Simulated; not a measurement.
How methods differ on SiPH5 (SMILES [SiH3]P)

SiPH5: 7 atoms, total charge 0, spin state singlet. SMILES: `[SiH3]P`. The coordinates come from a GFN2-xTB relaxation.

```xyz
7

Si   -0.6408   -0.3615   -0.3959
P     1.0613   -0.0091    1.0077
H    -1.8255   -0.6029    0.4263
H    -0.2989   -1.5443   -1.1846
H    -0.8905    0.7689   -1.2937
H     0.6647    1.2602    1.3871
H     1.9298    0.4888    0.0531
```

Quantity: the energy change with the Si1–H4 bond stretched from 1.462 to 3.655 Å, in eV. The values are calculated.

```tsv
level	kind	program	value (eV)	less FCI/STO-3G	CPU time (all runs)
HF/STO-3G (restricted)	Hartree–Fock	unnamed code	10.08	+5.08	0.58 s
revPBE/STO-3G (restricted)	GGA	unnamed code	6.76	+1.76	3.3 s
B3LYP/STO-3G (restricted)	global hybrid	unnamed code	7.47	+2.47	3.5 s
PBE0/STO-3G (restricted)	global hybrid	unnamed code	7.78	+2.78	3.3 s
HSE06/STO-3G (restricted)	range-separated hybrid	unnamed code	7.73	+2.73	3.9 s
wB97M-V/STO-3G (restricted)	range-separated hybrid	unnamed code	8.43	+3.43	49 s
wB97X/STO-3G (restricted)	range-separated hybrid	unnamed code	8.69	+3.69	13 s
BCCD(T)/STO-3G (restricted)	coupled cluster or CI	unnamed code	4.97	-0.03	0.51 s
FCI/STO-3G	exact in the basis	unnamed code	5.00	0.00	29 s
```

FCI/STO-3G is exact within its basis and frozen core, so for wave-function methods in that basis the difference is their error; functionals converge differently with the basis, so for them it is only a difference. A spin-restricted reference rises too steeply as a bond breaks; here HF/STO-3G, revPBE/STO-3G, B3LYP/STO-3G, PBE0/STO-3G, HSE06/STO-3G, wB97M-V/STO-3G, wB97X/STO-3G lie well above the multireference or unrestricted value. The first shape isn't each level's own minimum. The values span 4.97 to 10.08 eV. All rows use very small basis sets, so none should be taken for the real molecule's value. In so small a basis fixed costs decide the times, and correlated methods can beat functionals. Times are those of the runs behind each value, whatever else they computed, on shared processors: orders of magnitude only.

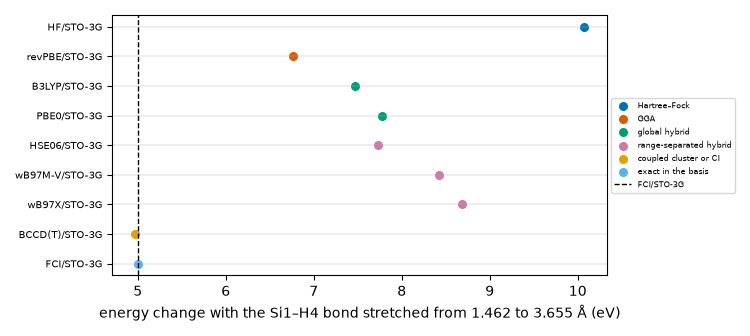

The values of the table, level by level.

Hardware used for the timed run behind this: one thread of Arm Neoverse V1. The host was shared, and the program was a development build.
